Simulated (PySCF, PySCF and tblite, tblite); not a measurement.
# C₆H₉NO: a path driven as ring inversion, and NMR exchange

How fast is ring inversion in C₆H₉NO (`N#C[C@H]1CCCCO1`), and when do the exchanging lines merge?

Computed with tblite 0.8.0 (tight binding) and PySCF 2.14.0 (DFT, with response routines of our own); each step states its level. Atoms count from 0 throughout.

### Step 1. The starting structure

17 atoms, charge 0, multiplicity 1; geometry from: force field or distance geometry start.

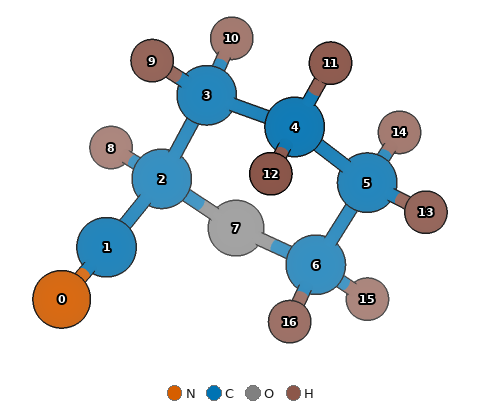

The starting geometry (nitrogen orange, carbon blue, oxygen grey, hydrogen brown), atoms numbered.

### Step 2. GFN2-xTB relaxation, start minimum

The job: settings as JSON, then the geometry in Å.

```
{"job": {"xc": "GFN2-xTB", "basis": "xTB", "kind": "relax"}, "charge": 0, "multiplicity": 1}
N      2.885000     1.183600     0.800000
C      2.157200     0.550400     0.136300
C      1.250700    -0.285900    -0.660800
C      0.439900    -1.258000     0.186600
C     -0.672300    -0.573500     0.985700
C     -1.513900     0.301300     0.050900
C     -0.620300     1.240900    -0.757000
O      0.369800     0.512700    -1.482800
H      1.861300    -0.870000    -1.357900
H      1.090600    -1.818900     0.884400
H     -0.031900    -2.004500    -0.470900
H     -1.311100    -1.322000     1.467500
H     -0.241700     0.047000     1.783700
H     -2.236800     0.874700     0.628900
H     -2.068100    -0.338800    -0.631800
H     -1.231900     1.789700    -1.465800
H     -0.133600     1.983300    -0.107000
```

Command:

```
OMP_NUM_THREADS=1 python ens_run.py task.json out
```

One launch serves the whole session.

The program printed:

```text
step      E/eV     max force
  0    -663.58077    3.377
  1    -663.36564   10.742
  2    -663.66195    0.854
  3    -663.67276    0.415
  4    -663.69597    0.667
  5    -663.70142    0.407
  6    -663.70489    0.113
  7    -663.70653    0.213
  8    -663.70877    0.233
  9    -663.71010    0.180
 10    -663.71122    0.097
 11    -663.71242    0.211
 12    -663.71418    0.286
 13    -663.71615    0.227
 14    -663.71783    0.111
 15    -663.71924    0.122
 16    -663.72072    0.194
 17    -663.72204    0.176
 18    -663.72300    0.085
 19    -663.72364    0.060
 20    -663.72414    0.079
 21    -663.72454    0.083
 22    -663.72480    0.048
 23    -663.72497    0.028
 24    -663.72510    0.043
 25    -663.72523    0.053
 26    -663.72536    0.042
 27    -663.72547    0.029
 28    -663.72558    0.034
 29    -663.72571    0.058
 30    -663.72588    0.066
 31    -663.72605    0.053
 32    -663.72619    0.035
 33    -663.72631    0.037
 34    -663.72644    0.056
 35    -663.72657    0.051
 36    -663.72668    0.029
 37    -663.72675    0.023
 38    -663.72681    0.025
 39    -663.72687    0.034
 40    -663.72694    0.028
 41    -663.72700    0.027
 42    -663.72706    0.027
 43    -663.72712    0.027
 44    -663.72716    0.020
 45    -663.72719    0.016
 46    -663.72721    0.010
 47    -663.72722    0.011
 48    -663.72722    0.007
 49    -663.72723    0.008
 50    -663.72724    0.008
 51    -663.72724    0.010
 52    -663.72725    0.008
 53    -663.72725    0.005
 54    -663.72726    0.008
 55    -663.72726    0.011
 56    -663.72727    0.010
 57    -663.72727    0.007
 58    -663.72727    0.006
 59    -663.72728    0.006
 60    -663.72728    0.006
 61    -663.72728    0.004
 62    -663.72728    0.003
```

Relaxing gained 0.147 eV and moved the atoms by 0.09 Å on average (rms).

### Step 3. Relaxed scan, ring torsion 2 driven

The job: settings as JSON, then the geometry in Å.

```
{"job": {"xc": "GFN2-xTB", "basis": "xTB", "coordinate": [["t", [3, 4, 5, 6], 1.0]], "kind": "drive"}, "charge": 0, "multiplicity": 1}
N      2.683342     1.179150     0.881214
C      2.045417     0.530486     0.189120
C      1.211308    -0.289147    -0.680701
C      0.415542    -1.294784     0.172022
C     -0.630629    -0.548523     0.997616
C     -1.495059     0.293913     0.061439
C     -0.596972     1.220969    -0.756273
O      0.368968     0.499889    -1.496891
H      1.874958    -0.817741    -1.378420
H      1.100343    -1.849494     0.815561
H     -0.078899    -1.996879    -0.502538
H     -1.246876    -1.258995     1.551033
H     -0.130042     0.102243     1.719494
H     -2.211493     0.889788     0.627010
H     -2.045595    -0.361087    -0.617273
H     -1.172190     1.771727    -1.503055
H     -0.099121     1.940515    -0.089267
```

The program printed:

```text
point  coordinate     E/eV
  0    -42.800     -663.67171
  1    -29.200     -663.54646
  2    -15.200     -663.40353
  3     -0.400     -663.31293
  4     14.400     -663.50411
  5     27.900     -663.53073
  6     41.400     -663.51450
  7     56.300     -663.51406
```

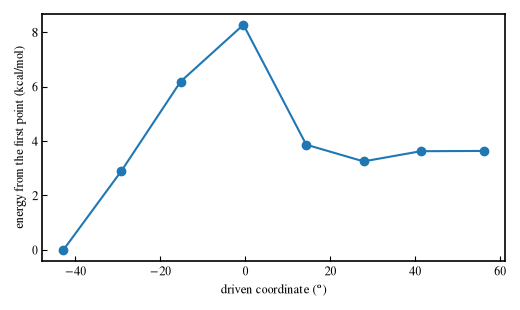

Energy along the scan.

### Step 4. Relaxed scan, ring torsion 5 driven

The job: settings as JSON, then the geometry in Å.

```
{"job": {"xc": "GFN2-xTB", "basis": "xTB", "coordinate": [["t", [6, 7, 2, 3], 1.0]], "kind": "drive"}, "charge": 0, "multiplicity": 1}
N      2.465633     1.605006     0.648424
C      1.924317     0.776085     0.076597
C      1.200953    -0.273019    -0.627943
C      0.564343    -1.243544     0.402170
C     -0.928672    -0.932551     0.532734
C     -1.124853     0.580094     0.494818
C     -0.719933     1.089645    -0.894482
O      0.243656     0.257207    -1.518731
H      1.921290    -0.800774    -1.265972
H      1.060509    -1.117695     1.367092
H      0.707488    -2.274237     0.077445
H     -1.472216    -1.381949    -0.301056
H     -1.316551    -1.352047     1.461124
H     -0.502562     1.043930     1.263709
H     -2.162580     0.846798     0.692192
H     -1.572193     1.076601    -1.578670
H     -0.338586     2.118877    -0.829566
```

The program printed:

```text
point  coordinate     E/eV
  0     52.200     -663.50756
  1     38.600     -663.43647
  2     24.700     -663.37199
  3     10.700     -663.33724
  4     -3.400     -663.35795
  5    -17.400     -663.41991
  6    -31.400     -663.51773
  7    -44.800     -663.61285
  8    -57.900     -663.67106
```

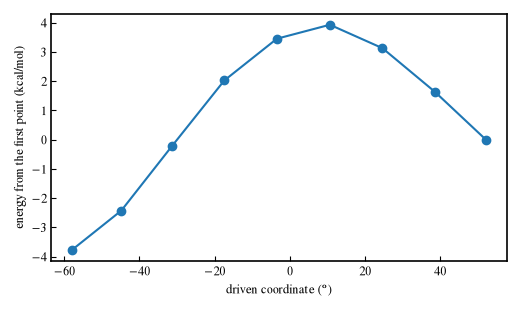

Energy along the scan.

### Step 5. Nudged elastic band, leg 1

The job: settings as JSON, then the geometry in Å.

```
{"job": {"xc": "GFN2-xTB", "basis": "xTB", "kind": "neb"}, "charge": 0, "multiplicity": 1}
N      2.683342     1.179150     0.881214
C      2.045417     0.530486     0.189120
C      1.211308    -0.289147    -0.680701
C      0.415542    -1.294784     0.172022
C     -0.630629    -0.548523     0.997616
C     -1.495059     0.293913     0.061439
C     -0.596972     1.220969    -0.756273
O      0.368968     0.499889    -1.496891
H      1.874958    -0.817741    -1.378420
H      1.100343    -1.849494     0.815561
H     -0.078899    -1.996879    -0.502538
H     -1.246876    -1.258995     1.551033
H     -0.130042     0.102243     1.719494
H     -2.211493     0.889788     0.627010
H     -2.045595    -0.361087    -0.617273
H     -1.172190     1.771727    -1.503055
H     -0.099121     1.940515    -0.089267
```

The program printed:

```text
image   E - E0 / eV
  0       0.0000
  1       0.1122
  2       0.2969
  3       0.4169
  4       0.3548
  5       0.2400
  6       0.1959
```

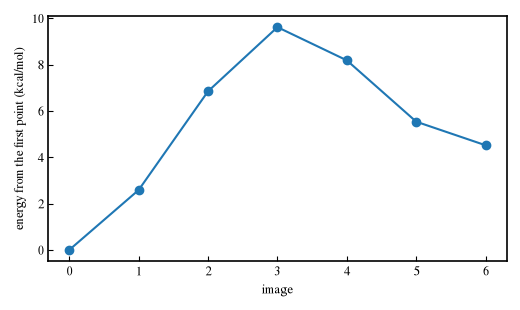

Energy along the band.

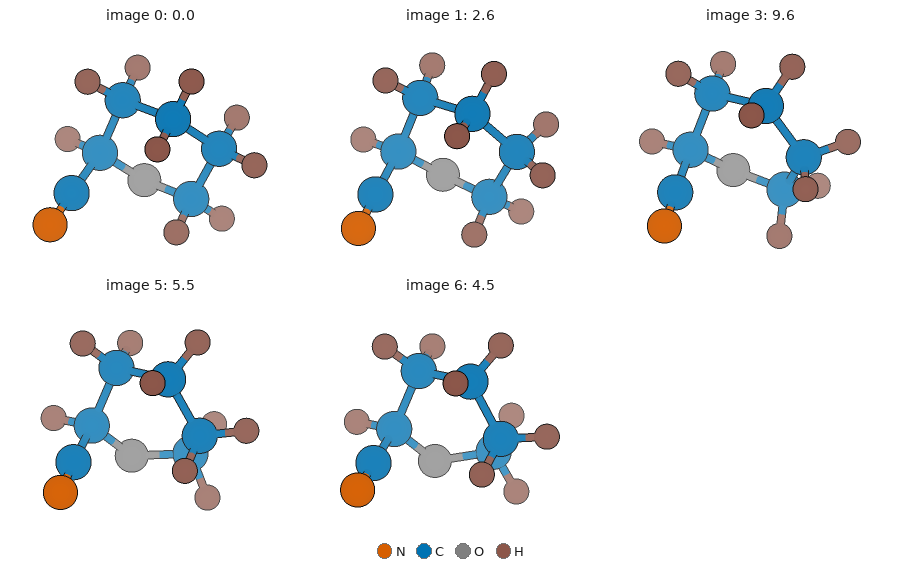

Images along the band, with energies in kcal/mol.

### Step 6. Saddle search, leg 1

The job: settings as JSON, then the geometry in Å.

```
{"job": {"xc": "GFN2-xTB", "basis": "xTB", "kind": "saddle"}, "charge": 0, "multiplicity": 1}
N      2.205309     1.441780     1.118525
C      1.809588     0.684888     0.358675
C      1.270400    -0.265821    -0.601238
C      0.476654    -1.368332     0.109448
C     -0.683272    -0.754256     0.898338
C     -1.259014     0.552879     0.304338
C     -0.630639     1.087501    -1.004875
O      0.435339     0.342853    -1.561283
H      2.106874    -0.692641    -1.170385
H      1.123844    -1.941027     0.774876
H      0.102113    -2.034401    -0.670421
H     -1.478527    -1.496960     0.977730
H     -0.337186    -0.543837     1.911718
H     -1.153238     1.335078     1.056901
H     -2.327351     0.421141     0.133933
H     -1.378449     1.113956    -1.801578
H     -0.282444     2.117197    -0.834701
```

The program printed:

```text
step      E/eV     max force
  0    -663.31034   0.0264
  1    -663.31017   0.0974
  2    -663.30956   0.0243
  3    -663.31023   0.0491
  4    -663.30958   0.0144
  5    -663.31015   0.0156
  6    -663.31126   0.0088
  7    -663.31256   0.0188
  8    -663.31359   0.0231
  9    -663.31432   0.0250
 10    -663.31474   0.0266
 11    -663.31491   0.0073
 12    -663.31492   0.0024
lowest wavenumbers (cm-1): -223.0 51.3 131.1 157.6 297.9 400.2
```

Point group C1; 1 imaginary mode, 223i cm⁻¹, carried by C6, C5, H13, H14. Steps downhill from it reached both ends.

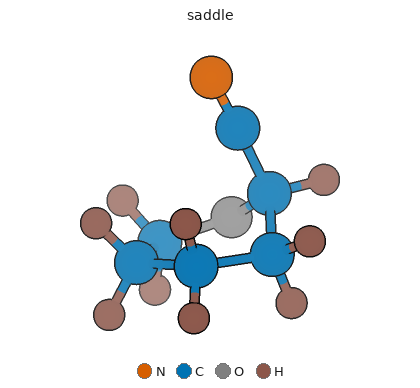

The saddle point.

### Step 7. Nudged elastic band, leg 2

The job: settings as JSON, then the geometry in Å.

```
{"job": {"xc": "GFN2-xTB", "basis": "xTB", "kind": "neb"}, "charge": 0, "multiplicity": 1}
N      2.315100     1.167077     1.519645
C      1.874909     0.593748     0.634027
C      1.306656    -0.128932    -0.498897
C      0.413507    -1.269190     0.007800
C     -0.749084    -0.703372     0.836215
C     -1.099922     0.716919     0.369961
C     -0.770194     0.875810    -1.109117
O      0.618137     0.752373    -1.369741
H      2.148519    -0.527826    -1.084222
H      1.010086    -1.964506     0.599263
H      0.036694    -1.804797    -0.865805
H     -1.614939    -1.358997     0.730486
H     -0.476624    -0.678337     1.892153
H     -0.521867     1.451563     0.934410
H     -2.157344     0.924763     0.531751
H     -1.322547     0.126944    -1.696799
H     -1.045665     1.869773    -1.470796
```

The program printed:

```text
image   E - E0 / eV
  0       0.0000
  1       0.0128
  2       0.0349
  3       0.0448
  4       0.0275
  5       0.0009
  6      -0.0122
```

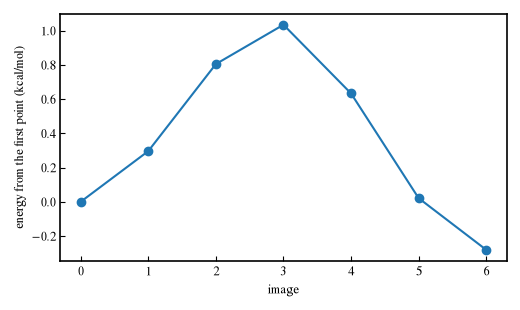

Energy along the band.

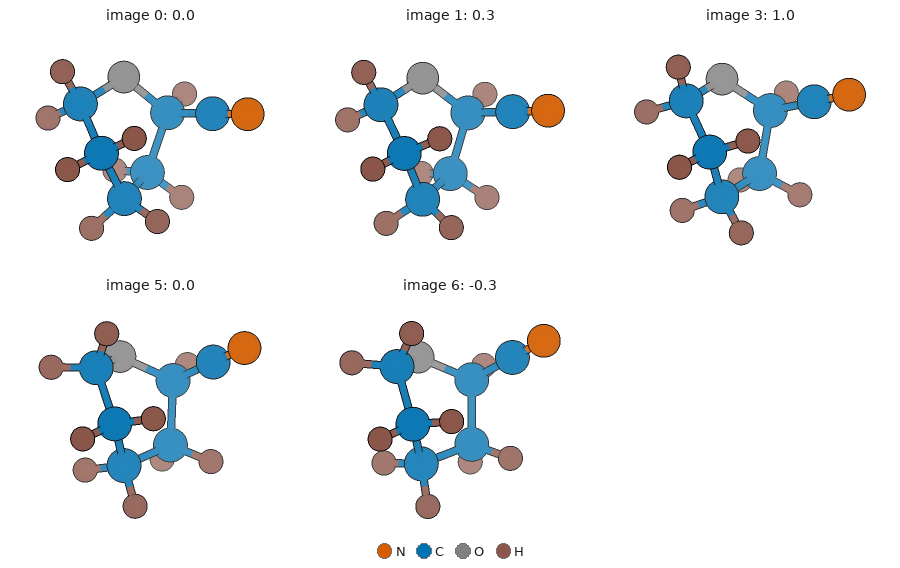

Images along the band, with energies in kcal/mol.

### Step 8. Saddle search, leg 2

The job: settings as JSON, then the geometry in Å.

```
{"job": {"xc": "GFN2-xTB", "basis": "xTB", "kind": "saddle"}, "charge": 0, "multiplicity": 1}
N      2.419671     1.394581     1.192228
C      1.903261     0.713647     0.432133
C      1.268731    -0.167638    -0.542551
C      0.504354    -1.291852     0.185605
C     -0.870385    -0.812953     0.687629
C     -1.046229     0.682396     0.437151
C     -0.793325     0.963377    -1.036743
O      0.491106     0.541689    -1.480760
H      2.085170    -0.604280    -1.136530
H      1.123092    -1.636228     1.016051
H      0.382131    -2.123861    -0.508934
H     -1.659143    -1.347292     0.153545
H     -0.983503    -1.025895     1.750555
H     -0.350182     1.256403     1.051966
H     -2.058906     0.995548     0.692691
H     -1.538734     0.427735    -1.641609
H     -0.877107     2.034622    -1.252427
```

The program printed:

```text
step      E/eV     max force
  0    -663.48658   0.0287
  1    -663.49031   0.1068
  2    -663.48895   0.0292
  3    -663.49046   0.0373
  4    -663.49055   0.0112
  5    -663.49055   0.0017
lowest wavenumbers (cm-1): -93.0 129.2 151.1 248.9 284.0 406.7
```

Point group C1; 1 imaginary mode, 93i cm⁻¹, carried by C4, C6, H12, O7. Steps downhill from it reached both ends.

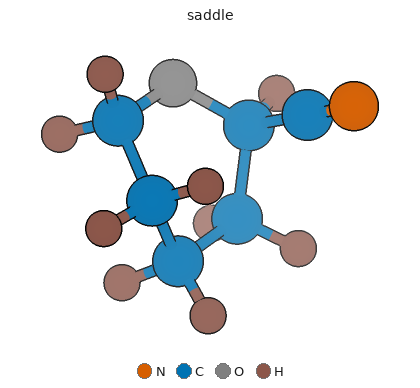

The saddle point.

### Step 9. Nudged elastic band, leg 3

The job: settings as JSON, then the geometry in Å.

```
{"job": {"xc": "GFN2-xTB", "basis": "xTB", "kind": "neb"}, "charge": 0, "multiplicity": 1}
N      2.465633     1.605006     0.648424
C      1.924317     0.776085     0.076597
C      1.200953    -0.273019    -0.627943
C      0.564343    -1.243544     0.402170
C     -0.928672    -0.932551     0.532734
C     -1.124853     0.580094     0.494818
C     -0.719933     1.089645    -0.894482
O      0.243656     0.257207    -1.518731
H      1.921290    -0.800774    -1.265972
H      1.060509    -1.117695     1.367092
H      0.707488    -2.274237     0.077445
H     -1.472216    -1.381949    -0.301056
H     -1.316551    -1.352047     1.461124
H     -0.502562     1.043930     1.263709
H     -2.162580     0.846798     0.692192
H     -1.572193     1.076601    -1.578670
H     -0.338586     2.118877    -0.829566
```

The program printed:

```text
image   E - E0 / eV
  0       0.0000
  1       0.0806
  2       0.2035
  3       0.1684
  4       0.0484
  5      -0.0777
  6      -0.1296
```

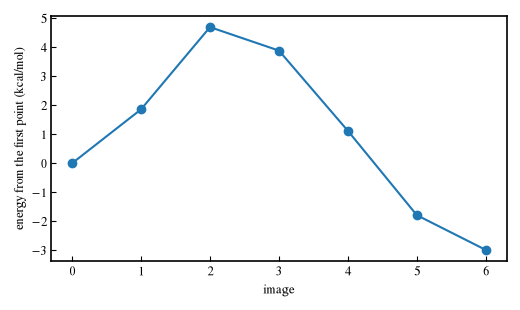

Energy along the band.

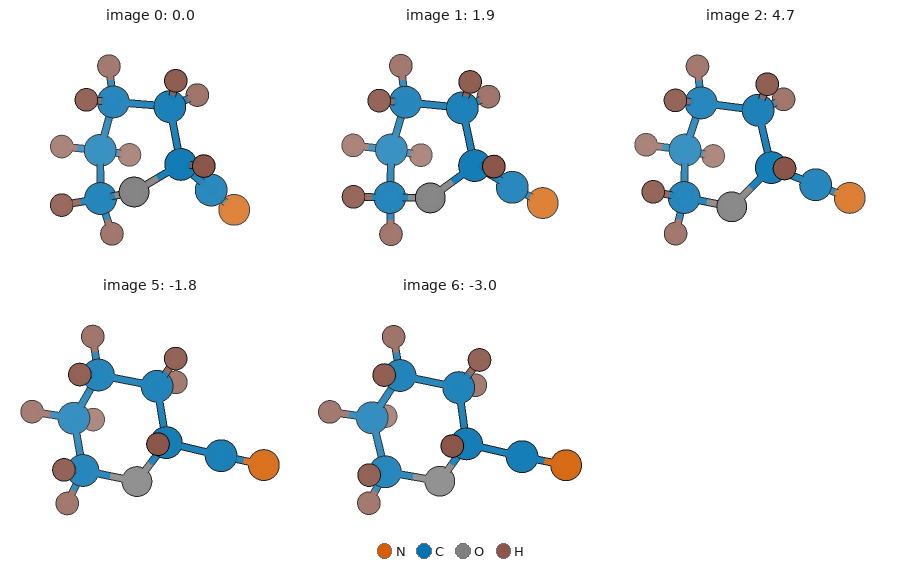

Images along the band, with energies in kcal/mol.

### Step 10. Saddle search, leg 3

The job: settings as JSON, then the geometry in Å.

```
{"job": {"xc": "GFN2-xTB", "basis": "xTB", "kind": "saddle"}, "charge": 0, "multiplicity": 1}
N      3.110567     1.108263     0.702566
C      2.303929     0.543368     0.122474
C      1.248642    -0.167297    -0.593750
C      0.556750    -1.123744     0.415843
C     -0.950778    -0.908035     0.516713
C     -1.225292     0.589245     0.484325
C     -0.854064     1.084854    -0.903971
O      0.472144     0.789074    -1.300166
H      1.740520    -0.758314    -1.382991
H      0.997460    -0.952244     1.401911
H      0.772931    -2.154518     0.134027
H     -1.461263    -1.383944    -0.323901
H     -1.319670    -1.361788     1.437258
H     -0.626744     1.097277     1.244063
H     -2.277305     0.806825     0.667477
H     -1.528667     0.618513    -1.639287
H     -0.959162     2.172466    -0.982592
```

The program printed:

```text
step      E/eV     max force
  0    -663.34006   0.0422
  1    -663.33749   0.0750
  2    -663.33882   0.1147
  3    -663.33996   0.0415
  4    -663.33893   0.1774
  5    -663.34027   0.0435
  6    -663.34057   0.0099
  7    -663.34061   0.0168
  8    -663.34062   0.0010
lowest wavenumbers (cm-1): -166.0 47.0 150.4 212.9 312.7 412.9
```

Point group C1; 1 imaginary mode, 166i cm⁻¹, carried by O7, C6, H16, H15. Steps downhill from it reached both ends.

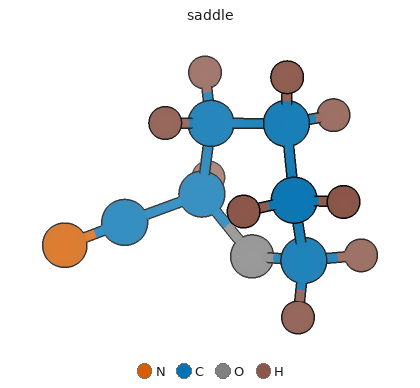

The saddle point.

### Step 11. Shieldings, start: PBE0/pcSseg-1

The job: settings as JSON, then the geometry in Å.

```
{"job": {"kind": "nmr", "xc": "PBE0", "basis": "pcSseg-1", "pop": false}, "charge": 0, "multiplicity": 1}
N      2.683342     1.179150     0.881214
C      2.045417     0.530486     0.189120
C      1.211308    -0.289147    -0.680701
C      0.415542    -1.294784     0.172022
C     -0.630629    -0.548523     0.997616
C     -1.495059     0.293913     0.061439
C     -0.596972     1.220969    -0.756273
O      0.368968     0.499889    -1.496891
H      1.874958    -0.817741    -1.378420
H      1.100343    -1.849494     0.815561
H     -0.078899    -1.996879    -0.502538
H     -1.246876    -1.258995     1.551033
H     -0.130042     0.102243     1.719494
H     -2.211493     0.889788     0.627010
H     -2.045595    -0.361087    -0.617273
H     -1.172190     1.771727    -1.503055
H     -0.099121     1.940515    -0.089267
```

The program printed:

```text
coarse grid: 14248 points
cycle   1  E = -363.3891660989  dE =  1.149e+00  |g| = 6.634e-01  |ddm| = 3.681e+00
cycle   2  E = -363.2115169910  dE =  1.776e-01  |g| = 1.160e+00  |ddm| = 1.450e+00
cycle   3  E = -363.4721485423  dE = -2.606e-01  |g| = 2.034e-01  |ddm| = 9.556e-01
cycle   4  E = -363.4799416843  dE = -7.793e-03  |g| = 7.996e-02  |ddm| = 1.783e-01
cycle   5  E = -363.4811587735  dE = -1.217e-03  |g| = 1.866e-02  |ddm| = 6.676e-02
cycle   6  E = -363.4812261225  dE = -6.735e-05  |g| = 5.627e-03  |ddm| = 1.940e-02
cycle   7  E = -363.4812328778  dE = -6.755e-06  |g| = 7.908e-04  |ddm| = 5.283e-03
final grid: 137800 points
cycle   8  E = -363.5400860369  dE = -4.062e-05  |g| = 1.250e-02  |ddm| = 3.011e-02
cycle   9  E = -363.5400536514  dE =  3.239e-05  |g| = 1.828e-02  |ddm| = 2.198e-02
cycle  10  E = -363.5401174901  dE = -6.384e-05  |g| = 1.540e-03  |ddm| = 1.371e-02
cycle  11  E = -363.5401179697  dE = -4.796e-07  |g| = 4.447e-04  |ddm| = 1.650e-03
cycle  12  E = -363.5401179980  dE = -2.828e-08  |g| = 2.621e-04  |ddm| = 4.838e-04
cycle  13  E = -363.5401180114  dE = -1.347e-08  |g| = 5.629e-05  |ddm| = 1.905e-04
cycle  14  E = -363.5401180121  dE = -6.786e-10  |g| = 8.337e-06  |ddm| = 4.619e-05
converged SCF energy = -363.5401180121

GIAO shielding tensors (ppm)
atom      isotropic    diamagn.    paramagn.     s11        s22        s33       span
  0 N      -43.712     339.524    -383.236   -218.786   -189.233    276.881    495.667
  1 C       64.620     262.417    -197.797    -54.745    -44.447    293.053    347.797
  2 C      121.937     245.058    -123.121    100.997    111.235    153.580     52.583
  3 C      153.030     248.302     -95.272    140.066    154.757    164.266     24.201
  4 C      163.565     247.701     -84.137    156.106    165.080    169.508     13.402
  5 C      157.260     248.835     -91.575    149.512    156.157    166.110     16.598
  6 C      119.638     244.911    -125.273     96.795    107.887    154.233     57.438
  7 O      281.896     395.804    -113.908    230.635    287.118    327.935     97.300
  8 H       27.026      27.696      -0.671     23.737     25.106     32.234      8.496
  9 H       30.081      30.115      -0.033     26.451     27.477     36.316      9.865
 10 H       29.830      30.632      -0.802     26.187     27.689     35.615      9.428
 11 H       29.960      29.952       0.007     25.140     27.440     37.299     12.158
 12 H       29.704      31.419      -1.715     26.485     28.361     34.265      7.780
 13 H       30.299      29.963       0.336     26.250     27.480     37.166     10.917
 14 H       30.118      30.463      -0.345     26.467     27.923     35.962      9.496
 15 H       27.720      28.707      -0.987     22.966     26.695     33.500     10.534
 16 H       27.642      30.453      -2.811     23.953     27.147     31.826      7.872
```

Wall time 12 s (1 thread of AMD EPYC 9R45, shared host); peak memory 0.84 GiB.

Key values: HOMO -7.99 eV, LUMO 0.43 eV; dipole 3.57 D.

(Continued in part 2 of 4.)
